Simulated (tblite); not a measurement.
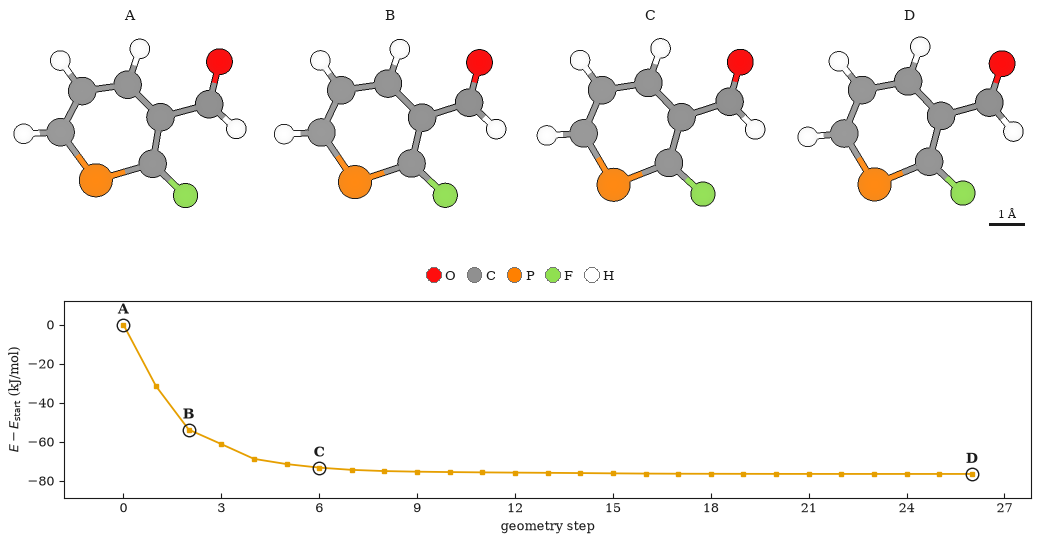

Frames of a relaxation of C6H4FOP, marked on the history of the run. A ball-and-stick model, seen face on.

Level of theory: GFN2-xTB geometry optimisation, gas phase (tblite 0.8.0). 

Q: What happens along the run?

A: Over 26 geometry steps the energy falls by 76.5 kJ/mol. An H atom moves most after the best rigid fit: 0.15 Å. Largest moves by element: H 0.15 Å, P 0.13 Å, C 0.12 Å, F 0.11 Å, O 0.10 Å. Among the contacts that change: C–O 1.285 → 1.203 Å, C–C 1.355 → 1.396 Å, C–H 1.114 → 1.080 Å, C–H 1.075 → 1.104 Å. Among the angles between lasting bonds that change: C–P–C 110.0° → 98.2°, C–C–P 116.2° → 127.6°, C–C–P 115.7° → 126.5°. The run took 0.26 s on 1 thread of Arm Neoverse N1, on a shared host. From step 0 to 2: the P atom moves most (0.06 Å), energy −53.8 kJ/mol. From step 2 to 6: P and H atoms move most (0.09 Å), energy −19.5 kJ/mol. From step 6 to 26: an H atom moves most (0.08 Å), energy −3.23 kJ/mol.

```
step  E − E(0), kJ/mol
   0              0.00
   1            -31.55
   2            -53.76
   3            -61.20
   4            -68.77
   5            -71.44
   6            -73.26
   7            -74.40
   8            -75.02
   9            -75.33
  10            -75.53
  11            -75.69
  12            -75.81
  13            -75.92
  14            -76.05
  15            -76.19
  16            -76.31
  17            -76.38
  18            -76.41
  19            -76.44
  20            -76.46
  21            -76.48
  22            -76.49
  23            -76.49
  24            -76.49
  25            -76.49
  26            -76.49
```
